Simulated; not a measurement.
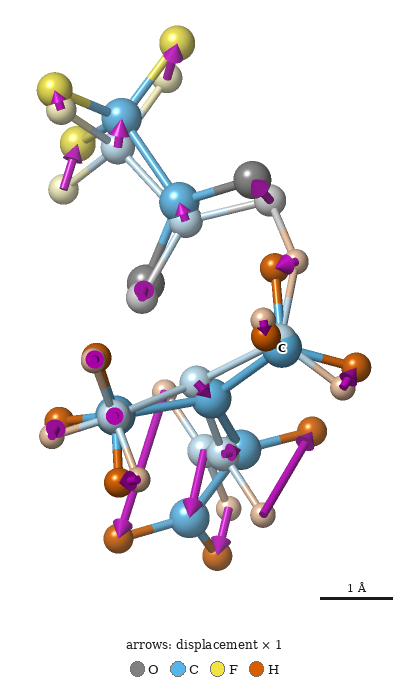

A saddle-point search of C$_{7}$H$_{9}$F$_{3}$O$_{2}$ (coarse preliminary run). The starting structure is drawn faded, the final one solid; purple arrows show the displacements, at their true length. The two geometries are superimposed by the best rigid fit.

A ball-and-stick model, seen from a free direction.

The reaction that was planned forms O1–H13 and breaks O7–C8, C12–H13 (atoms numbered from 1 in input order).

All numbers below come from RKS PBE0-D4/def2-SVP.

### Atoms of which element are displaced furthest, and by how much?

Hydrogen: up to 2.52 Å, against 1.09 Å for carbon.

### What happened in the run?

An H atom moves most after the best rigid fit: 2.52 Å. Largest moves by element: H 2.52 Å, C 1.09 Å, F 0.68 Å, O 0.62 Å. Among the contacts that change: C–O 1.648 → 2.257 Å, C–H 1.388 → 1.227 Å, H–O 1.291 → 1.448 Å, C–C 1.492 → 1.423 Å. Bond angles that change, for instance: C–C–C 112.4° → 120.5°, H–C–H 112.5° → 104.8°, H–C–H 109.3° → 103.1°. The search converged after 59 steps with a largest force component of 0.00085 eV/Å and a curvature of −6.15 eV/Å² along the mode that it followed. The run took about 140 s of wall time on a shared GPU.

Hardware: one NVIDIA H100 GPU, with 11 threads (processor not recorded). The program was a development build.
